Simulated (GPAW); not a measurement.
# Deformation density of BaHg

BaHg in the cubic space group Pm3̄m, a = 4.227 Å. Plotted is the density by PBE in GPAW (a 450 eV cutoff and 6 × 6 × 6 k-points) minus the superposed densities of free spherical atoms, in a plane that holds the shortest Hg–Ba distance. The geometry is the one relaxed with PBE. Red marks more electrons than in the free atoms, blue fewer; grey discs hide the 0.65 Å about each nucleus in or near the plane.

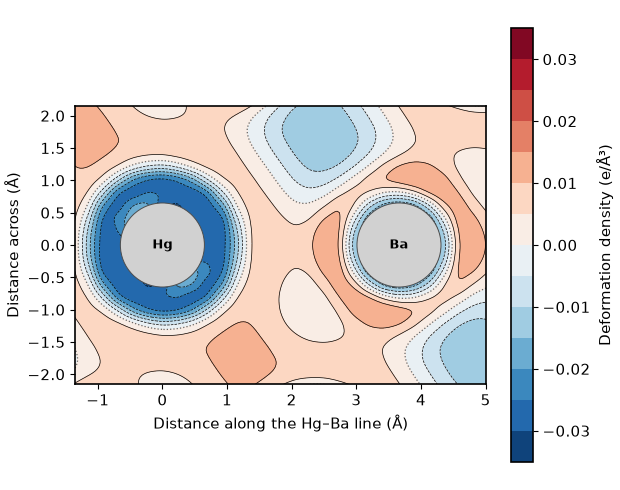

Hg and Ba are 3.66 Å apart. Along the line between them the deformation density peaks 1.05 Å from Ba, at 0.018 e/Å³; halfway it is 0.008 e/Å³. There is no strong ridge between the nuclei, as is usual for metals, whose bonding electrons are spread over the whole crystal. In the whole cell, more than half an ångström from the nuclei, the deformation density runs from −0.041 to 0.018 e/Å³. The structure is taken as given: this run doesn't tell whether it is the form that the compound takes at room conditions.

Unless a measurement is named, the values are calculated.

The run (GPAW, SCF and density, PBE, BaHg, 2 atoms, k-mesh 6×6×6, cutoff 450 eV) took 12 s on 4 MPI ranks of Arm Neoverse N1, shared host.
